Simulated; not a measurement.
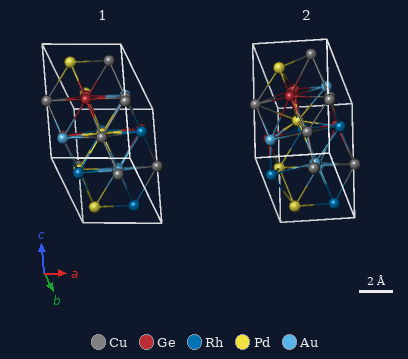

Two geometries of a crystal of CuGePdRhAu (a generated structure, set up in P1) (coarse preliminary run), drawn at one scale. One is the start of a relaxation, the other its converged end. A ball-and-stick model of the cell of the calculation (origin shifted), seen from a free direction.

Level of theory: DFT PBE, scalar-relativistic, plane waves, PAW. Set-up: plane-wave cutoff 420 eV; k-point mesh 2 × 2 × 2; occupations gaussian; smearing width 0.1 eV; mesh shifted by (0.5, 0.5, 0.5); no spin polarisation; cell and atoms relaxed; force threshold 0.04 eV/Å; at most 50 steps.

**Which one is relaxed?**

Structure 2 is the relaxed one. Case: elements placed on the fcc lattice with unlike neighbours. A Pd atom moves most relative to the cell: 0.73 Å along [−1 −1 1]. By element the largest moves are Pd 0.73 Å, Ge 0.55 Å, Rh 0.55 Å, Au 0.34 Å, Cu 0.28 Å. The volume changes by −4.0 %, with a 7.461 → 7.433 Å (−0.4 %), b 7.461 → 7.477 Å (+0.2 %), c 7.461 → 7.454 Å (−0.1 %), α 106.6° → 105.0°, β 106.6° → 102.7°, γ 115.4° → 122.2°. Near-neighbour distances that change, for instance: Cu–Pd 3.983 → 2.827 Å, Pd–Rh 2.851 → 3.743 Å, Cu–Pd 2.791 → 3.489 Å, Au–Pd 2.877 → 3.404 Å. The space group stays P1 (No. 1). The energy falls by 104 meV per atom in 9 accepted moves (10 points after the start). Largest force component: 1.4 eV/Å at the start, 0.025 eV/Å at the end. Pressure: −6.63 GPa at the start and 0.06 GPa at the end. At 1 point the geometry stayed and the basis and grid were re-selected for the new cell (energy shift of 0.3 meV per atom at most each time). The run took 2.7 min on 4 threads of Arm Neoverse V1 (shared host), peak memory 1.6 GiB.
